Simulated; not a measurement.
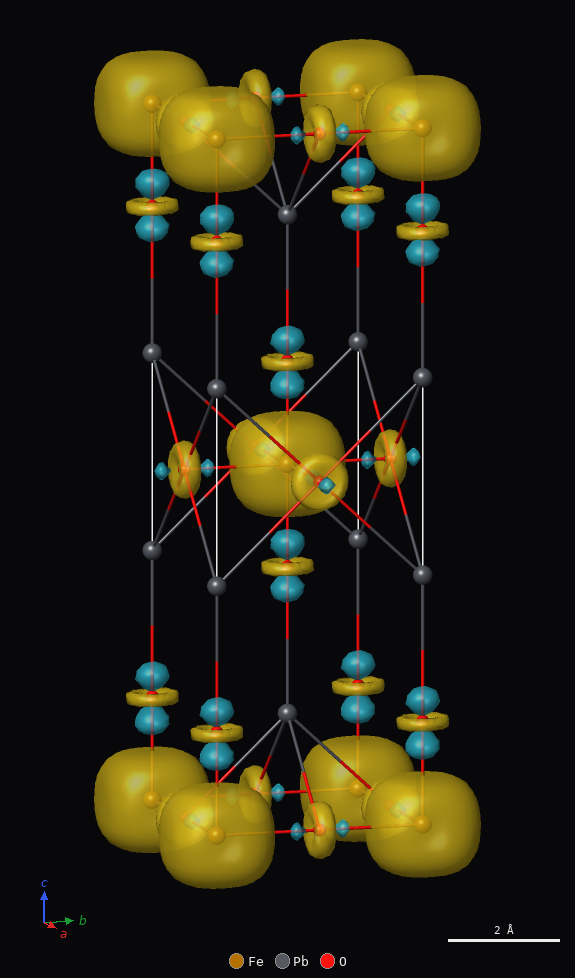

FePb2O4. Isosurfaces of the spin density (up minus down) at +0.06 (yellow) and −0.06 e/Å³ (cyan), seen slightly off an axis. Sticks mark near contacts.

Space group I4/mmm; a generated structure, not necessarily the stable one; not relaxed (largest force 0.9 eV/Å); computed pressure about 5 GPa in this cell; Hubbard U of 5.3 eV on Fe d only; spin-polarised.

Level of theory: DFT PBE+U, scalar-relativistic, plane waves, PAW.

Core electrons are frozen (PAW), and the valence fields are smoothed inside the atomic spheres.

```xyz
14
Lattice="3.9010 0.0000 0.0000 0.0000 3.9010 0.0000 0.0000 0.0000 12.7853" Properties=species:S:1:pos:R:3 pbc="T T T"
Fe    0.0000    0.0000    0.0000
Fe    1.9505    1.9505    6.3927
Pb    0.0000    0.0000    4.5800
Pb    1.9505    1.9505   10.9726
Pb    1.9505    1.9505    1.8127
Pb    0.0000    0.0000    8.2054
O     0.0000    1.9505    0.0000
O     1.9505    0.0000    6.3927
O     1.9505    0.0000    0.0000
O     0.0000    1.9505    6.3927
O     1.9505    1.9505    4.5027
O     0.0000    0.0000   10.8954
O     0.0000    0.0000    1.8899
O     1.9505    1.9505    8.2826
```

Which atoms carry the moments, and with what signs?

The largest spin moments sit on Fe: +3.5 μB (×2) in one cell of 14 atoms: parallel main moments, as they must be, since the calculation's own cell holds one magnetic site. The cell of the calculation (7 atoms) carries 4.0 μB of net spin moment.

The PBE+U single point behind this (7 atoms in its input) needed 7.2 min of wall time on one thread of Intel Xeon Platinum 8259CL (Skylake/Cascade Lake), with a peak memory of 2 GiB. The command was `dft run input.yaml --threads 1 --pin off --max-ram 2560MiB --backend cpu --events-out ev --progress --plain --runs-dir out`. The host was shared, so the time is rough. The program was a development build.
